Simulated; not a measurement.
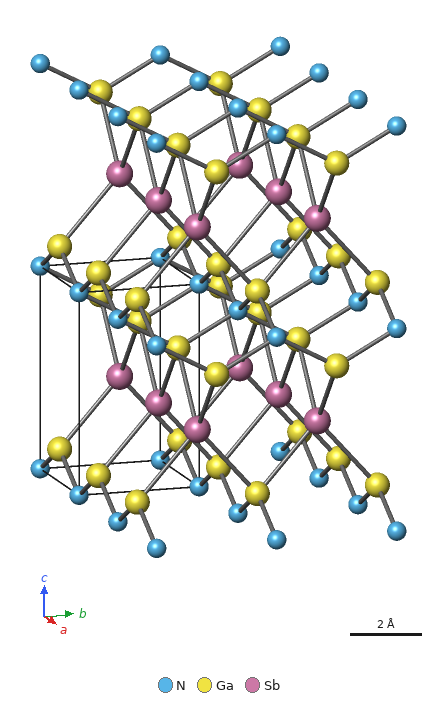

The input geometry (ball-and-stick view of the cell of the calculation, repeated 3 × 2 × 2, seen slightly off an axis).

**Wannier-function calculation, with input and output: Ga2SbN**

- system: Ga2SbN (P-4m2, 4 atoms in the cell)
- method: maximally localised Wannier functions of PBE bands, plane waves, PAW, no spin polarisation

The structure was built on a prototype by a generator; it need not be a known phase. The geometry comes from this level: r2SCAN. It belongs to a series of runs on one base structure; here: anion s p.

**The input**
```yaml
crystal:
  lattice:
    - [3.5796136366, 0.0, 0.0]
    - [0.0, 3.5796136366, 0.0]
    - [0.0, 0.0, 5.8943730514]
  atoms:
    - { symbol: "N", position: [0.0, 0.0, 0.0] }
    - { symbol: Ga, position: [0.0, 0.5, 0.837490526] }
    - { symbol: Sb, position: [0.5, 0.5, 0.5] }
    - { symbol: Ga, position: [0.5, 0.0, 0.162509474] }
kpoints:
  mp_grid: { grid: [6, 6, 4] }
  band_path:
    path:
      - [[0.0, 0.0, 0.0], [2.385654540502e-52, 0.5, 8.138471681933e-68], [0.5, 0.5, 9.571329548317e-33], [0.0, 0.0, 0.0], [1.600896419099e-49, -1.039111149405e-84, 0.5], [1.600896419099e-49, 0.5, 0.5], [0.5, 0.5, 0.5], [1.600896419099e-49, -1.039111149405e-84, 0.5]]
      - [[2.385654540502e-52, 0.5, 8.138471681933e-68], [1.600896419099e-49, 0.5, 0.5]]
      - [[0.5, 0.5, 9.571329548317e-33], [0.5, 0.5, 0.5]]
    npoints: 10
hamiltonian:
  xc: pbe
scf:
  occupations: { method: fermi_dirac, width: 0.02 }
  n_extra_bands: 6
output:
  forces: false
  stress: false
  eigenvalues: true
  wannier:
    kmesh: [6, 6, 4]
    projections: [{ species: "N", l: s, shell: 2 }, { species: "N", l: p, shell: 2 }]
    minimise: true
    write_hr: true
    conv_tol: 1.0e-08
    max_iter: 3000
  write_density: true
  write_potential: true
  elf: true
  volumetric_format: npy
```

**File wannier.win**
```
! dft wannier90 interface
! projections by site (counted from 0) and shell: 0 2S, 0 2P
! states of the run's bands (counted from 1): combinations of 6-22
! their least projectability: 0.3708
num_bands = 4
num_wann  = 4
num_iter  = 2000
conv_tol = 1e-8
conv_window = 5
guiding_centres = true
write_hr = true

begin unit_cell_cart
Ang
             3.5796136366                      0.0                      0.0
                      0.0             3.5796136366                      0.0
                      0.0                      0.0             5.8943730514
end unit_cell_cart

begin atoms_frac
N                        0.0                      0.0                      0.0
Ga                       0.0                      0.5              0.837490526
Sb                       0.5                      0.5                      0.5
Ga                       0.5                      0.0              0.162509474
end atoms_frac

mp_grid = 6 6 4
```

Launched with:
```bash
dft run input.yaml --threads 4 --pin off --max-ram 3686MiB --backend cpu --events-out ev --progress --plain --runs-dir out
```

**The program's output**
```
scf.n_extra_bands = 6 over 23 filled bands (N_el = 46.0): the run solves 29 bands
Engine: dft, x86_64-unknown-linux-gnu
Pseudopotentials: kind: paw
Pseudopotential: N, paw, valence charge 5, recommended cutoff 420 eV (normal), N.paw
Pseudopotential: Ga, paw, valence charge 13, recommended cutoff 420 eV (normal), Ga.paw
Pseudopotential: Sb, paw, valence charge 15, recommended cutoff 420 eV (normal), Sb.paw
Functional definition: PBE
  parameter kappa = 0.804
  parameter beta = 0.06672455060314922
  exchange = pbe_x(kappa = kappa, mu = beta*pi^2/3)
  correlation = pbe_c(beta = beta)
Crystal: 4 atoms, lattice volume = 75.528 Å³
Basis set: ecut = 420 eV, 1487 PW (Γ)
Bands: 29, of which v1, the nominal top of the filled ones, is band 23 counted from 1 (22 counted from 0)
Symmetry: 8 space group operations
Space group: P-4m2 (ITA 115), of the structure as read, at distance tolerance 4.2e-5 Å
k-points: 30 of 144 (time reversal used)
Non-local potential: N, projectors of the file, l = 0: 2, l = 1: 2, l = 2: 1
Non-local potential: Ga, projectors of the file, l = 0: 2, l = 1: 2, l = 2: 3, l = 3: 1
Non-local potential: Sb, projectors of the file, l = 0: 2, l = 1: 2, l = 2: 2, l = 3: 2
PAW form: soft (Blöchl's): semilocal exchange-correlation on the pseudo side does not see the compensation charge
PAW one-centre angular grid: N, 110 points (default); XC on 64 Gauss nodes
PAW one-centre angular grid: Ga, 590 points (default); XC on 64 Gauss nodes
PAW one-centre angular grid: Sb, 590 points (default); XC on 64 Gauss nodes
Initial density: superposition of atomic densities (neutral atoms: chi_scale 0, normalization atom), corrected by the library's trained network
Initial wavefunctions: pseudopotential atomic-orbital guess
Functional: x = pbe(κ = 0.804, μ = 0.2195149727645171), c = pbe(β = 0.06672455060314922)
SCF iter   1: F=—  HF=-14433.960421 eV  |F-HF|=—  |Δ(HF+E_count)|=         —  Δρ=3.43e-3  dr2=9.56e-3  ethr=1.77e-3  ⟨swp⟩=6.1  Hψ=4095  notcnv=0
preconditioner: auto → Resta (q_TF=auto, 2.512 Å⁻¹)  ε∞=3.9  [insulator: Δε(μ)=0.079 eV  Ē_g=15.011 eV  σ=0.020 eV  W_gap=0.60  n_scr=20 (ndim 8)  ℏωp=25.6 eV  f_vac=0.008  D(μ)=1.18/eV (n_scr^D=2)  ε∞_Penn≈3.9]
SCF iter   2: F=—  HF=-14433.958786 eV  |F-HF|=—  |Δ(HF+E_count)|=   1.64e-3  Δρ=1.70e-3  dr2=2.33e-3  ethr=2.08e-5  ⟨swp⟩=2.8  Hψ=1865  notcnv=0  defer=41
SCF iter   3: F=—  HF=-14433.958885 eV  |F-HF|=—  |Δ(HF+E_count)|=   9.87e-5  Δρ=4.35e-4  dr2=9.71e-5  ethr=5.06e-6  ⟨swp⟩=3.0  Hψ=1653  notcnv=0  defer=41
SCF iter   4: F=—  HF=-14433.958889 eV  |F-HF|=—  |Δ(HF+E_count)|=   3.68e-6  Δρ=1.59e-4  dr2=1.73e-5  ethr=2.11e-7  ⟨swp⟩=2.0  Hψ=1497  notcnv=0  defer=41
SCF iter   5: F=—  HF=-14433.958902 eV  |F-HF|=—  |Δ(HF+E_count)|=   1.31e-5  Δρ=7.85e-5  dr2=2.90e-6  ethr=3.76e-8  ⟨swp⟩=2.0  Hψ=1517  notcnv=0  defer=41
SCF iter   6: F=—  HF=-14433.958899 eV  |F-HF|=—  |Δ(HF+E_count)|=   2.16e-6  Δρ=2.52e-5  dr2=5.49e-7  ethr=6.31e-9  ⟨swp⟩=2.0  Hψ=1367  notcnv=0  defer=41
SCF iter   7: F=-14433.958900 eV  HF=-14433.958900 eV  |F-HF|=1.40e-8  |Δ(HF+E_count)|=   3.56e-7  Δρ=5.61e-6  dr2=2.66e-8  ethr=2.17e-10  ⟨swp⟩=5.0  Hψ=3124  notcnv=0
SCF 1 converged in 7 iterations: F = -14433.958900 eV  dr2 = 2.66e-8
  greatest PAW one-centre occupation: 0.996 electrons in one spin orbital (limit 2), on the Sb atom at site 2 (counted from 0), in its partial waves of l = 2
```

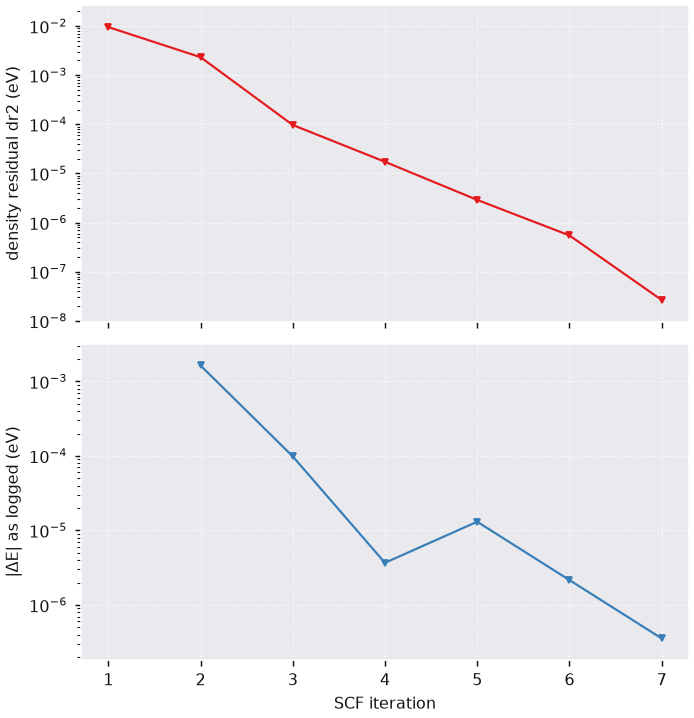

Convergence of the self-consistent field: density residual dr2 and size of the energy change against the SCF iteration. The residual falls at every step.

```
NSCF: frozen V_eff on 93 k-points
NSCF: frozen V_eff on 33 k-points
the Wannier pass solved 33 of the 144 points of its mesh, and has the states at the others by symmetry: states obtained by the crystal's operations at points that were solved too leave a residual of 2.59e-13 eV (read by the count's bands and the next), within 6.67e-6 eV
SCF converged after 7 iterations
Free energy (F): -14433.958900 eV
Harris-Foulkes:  -14433.958900 eV  (|F-HF|=1.40e-8)
Internal energy: -14433.957336 eV  (E = F + TS)
E sigma→0 (E₀):  -14433.958118 eV
Entropy (-TS):   -0.001564 eV (-0.391 meV/atom)
Fermi energy:    10.002796 eV
--- Per-component energies (eV) ---
  E_band       = -247.077726
  E_kinetic    = 566.507336
  E_local      = -5670.275702  (includes V_loc(G=0)·N_el)
  E_nonlocal   = 1260.559154
  E_hartree    = 2611.953871
  E_xc         = -335.665090
  E_vxc        = -287.344006  (∫ρ·V_xc dr)
  E_paw        = -8682.643207  (= ΣΔE_a)
  E_vpaw       = -1340.433085  (= ΣTr[D̂ρ^β])
  E_aug_tail   = -0.000103  (compensation charges beyond the density's cutoff)
  E_ewald      = -4184.393595
  E_smearing   = -0.001564  (= −TS)
  E_closure    = -0.000000  (closes the sum)
  Σ components = -14433.958900   (vs F -14433.958900, Δ=0.00e0)
--- Band table (eV; the first three rows and the last of 30) ---
  k-point 0: bands = ["-19.2676", "-19.2391", "-19.2391", "-19.2354", "-19.2234", "-6.9055", "-5.6233", "-5.6233", "-5.5911", "-5.5625", "-5.5171", "-5.4958", "-5.4895", "-5.4895", "-5.4247", "-4.8979", "-1.1914", "2.1159", "5.5484", "5.5484", "7.4335", "8.2589", "10.6814", "10.6814", "12.2553", "13.3428", "14.8399", "14.8399", "14.9800"]
  k-point 1: bands = ["-19.2675", "-19.2391", "-19.2391", "-19.2353", "-19.2234", "-6.9003", "-5.6198", "-5.6198", "-5.5894", "-5.5709", "-5.5155", "-5.4960", "-5.4936", "-5.4936", "-5.4245", "-4.8398", "-1.5219", "2.8002", "5.5871", "5.5871", "6.3107", "9.2608", "10.4623", "10.4623", "12.0866", "13.3993", "14.7565", "15.2336", "15.2336"]
  k-point 2: bands = ["-19.2675", "-19.2391", "-19.2391", "-19.2353", "-19.2233", "-6.8953", "-5.6161", "-5.6161", "-5.5879", "-5.5775", "-5.5151", "-5.4979", "-5.4979", "-5.4961", "-5.4244", "-4.7768", "-1.8030", "3.7348", "5.2694", "5.6271", "5.6271", "10.0912", "10.2640", "10.2640", "11.5299", "13.8155", "14.7020", "14.9925", "15.6349"]
  k-point 29: bands = ["-19.2504", "-19.2504", "-19.2443", "-19.2155", "-19.2076", "-6.5995", "-5.6531", "-5.5873", "-5.5792", "-5.5792", "-5.4933", "-5.4933", "-5.4438", "-5.4438", "-5.4256", "-3.9026", "1.4646", "2.4935", "2.4935", "5.4761", "5.6355", "5.6355", "5.7169", "12.1060", "12.1060", "12.6383", "13.2728", "14.1660", "14.4767"]
Wannier search: line search 1 of at most 3000: gauge-dependent spread (as the search counts it) 0.7744589 Å², largest recent change 1.1e-1 Å² and fall left 1.6e-4 Å² against conv_tol 1.0e-8 Å², 0 stops escaped
```

**File rho_z.tsv**
```
# z_ang	rho[e/angstrom^3]
# format = dft-planar-average/11
# lattice	3.579613637	0.000000000	0.000000000
# lattice	0.000000000	3.579613637	0.000000000
# lattice	0.000000000	0.000000000	5.894373051
# sites	4
# site	7	0.000000000	0.000000000	0.000000000
# site	31	0.000000000	1.789806818	4.936481587
# site	51	1.789806818	1.789806818	2.947186526
# site	31	1.789806818	0.000000000	0.957891464
0.000000	5.076156e-1
0.147359	5.019126e-1
0.294719	4.842817e-1
0.442078	4.909915e-1
0.589437	6.327318e-1
0.736797	9.932626e-1
0.884156	1.370422e0
1.031515	1.348325e0
1.178875	9.226236e-1
1.326234	5.018872e-1
1.473593	2.870627e-1
1.620953	2.103781e-1
1.768312	1.883337e-1
1.915671	1.910232e-1
2.063031	2.125680e-1
2.210390	2.588195e-1
2.357749	3.532928e-1
2.505109	5.319970e-1
2.652468	7.974546e-1
2.799827	1.061833e0
2.947187	1.175701e0
3.094546	1.061833e0
3.241905	7.974546e-1
3.389265	5.319970e-1
3.536624	3.532928e-1
3.683983	2.588195e-1
3.831342	2.125680e-1
3.978702	1.910232e-1
4.126061	1.883337e-1
4.273420	2.103781e-1
4.420780	2.870627e-1
4.568139	5.018872e-1
4.715498	9.226236e-1
4.862858	1.348325e0
5.010217	1.370422e0
5.157576	9.932626e-1
5.304936	6.327318e-1
5.452295	4.909915e-1
5.599654	4.842817e-1
5.747014	5.019126e-1
```

**File wannier.spreads.toml**
```
omega_i_ang2 = 13.67710331156266
omega_d_ang2 = 0.04887039707747078
omega_od_ang2 = 0.35780633582639815
omega_total_ang2 = 14.083780044466529
least_projectability = 0.37084786168510275
b_vectors_match_mmn = true
n_iter = 21
converged = true
rejected_fitted_steps = 0

[[wannier]]
r = [0.00000000006142874368294636, 0.31702378447736845, -0.23786132398577153]
spread = 3.520945009280252

[[wannier]]
r = [0.3170237844539288, -0.000000000004018385381874356, 0.23786132395406678]
spread = 3.5209450095449815

[[wannier]]
r = [0.000000000027532661898992393, -0.3170237844753006, -0.23786132398025817]
spread = 3.5209450103045885

[[wannier]]
r = [-0.3170237846024971, 0.000000000047053948378903624, 0.23786132402890636]
spread = 3.5209450153367308

[[curvature_check]]
after_line_search = 8
omega_tilde_before_ang2 = 0.7740924267868665
krylov_steps = 29
lowest_ritz_value_ang2 = -0.2782201702729416
residual_ang2 = 1.3903857589045488e-17
settled = true
first_negative_step = 3
curvature_along_ang2 = -0.3417097668416116
angle_rad = 1.054182845579664
omega_tilde_after_ang2 = 0.5954327049102617
outcome = "escaped"

[[curvature_check]]
after_line_search = 21
omega_tilde_before_ang2 = 0.4066767329038689
krylov_steps = 20
lowest_ritz_value_ang2 = 0.5997377749036155
residual_ang2 = 1.902636222007173e-9
settled = true
outcome = "no-negative-curvature"
```

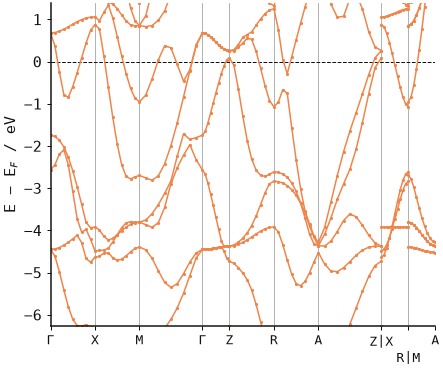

Band structure along Γ–X–M–Γ–Z–R–A–Z|X–R|M–A, with energies from the Fermi level. Bands cross the Fermi level: a metal at this level of theory.

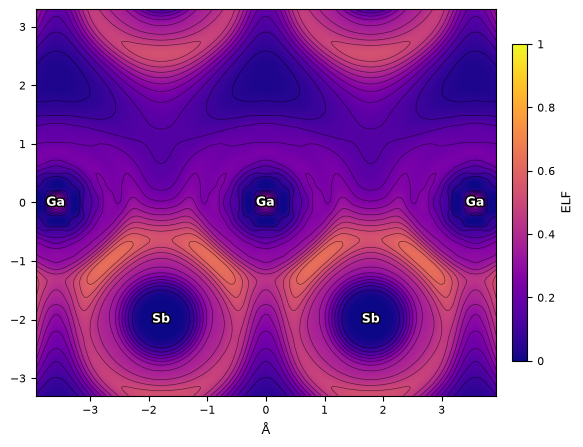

Electron localisation function on the (010) plane of the conventional cell. The section cuts through Ga and Sb sites. Ga–Sb (2.68 Å): the ELF peaks at about 0.65 between the atoms. The fields are those of the smooth PAW valence density.

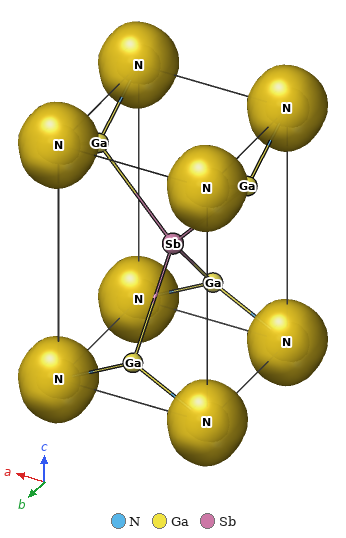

Isosurface of the electron localisation function at 0.7 (yellow), seen at an oblique angle. Only the valence region is drawn (cores and ρ < 0.01 e/Å³ removed). Sticks mark near contacts. The outline is the cell set on symmetry axes. Profiles from the grid: Ga–N (2.03 Å): the ELF is about 0.45 at the midpoint. Ga–Sb (2.68 Å): the ELF peaks at about 0.65 between the atoms.

**Key numbers**

```csv
quantity,value
outcome,converged
space group (tolerance 0.01 Å),P-4m2 (115)
electrons treated,46
free energy,−14433.9589 eV
total spread of the Wannier functions,14.084 Å²
Fermi energy,10.003 eV
band gap,none (metallic)
hardware,"4 threads of Intel Xeon (Sapphire Rapids), 16 GiB of memory available, shared host"
wall time,3.3 s (CPU time 12 s)
peak memory,0.5 GiB
```
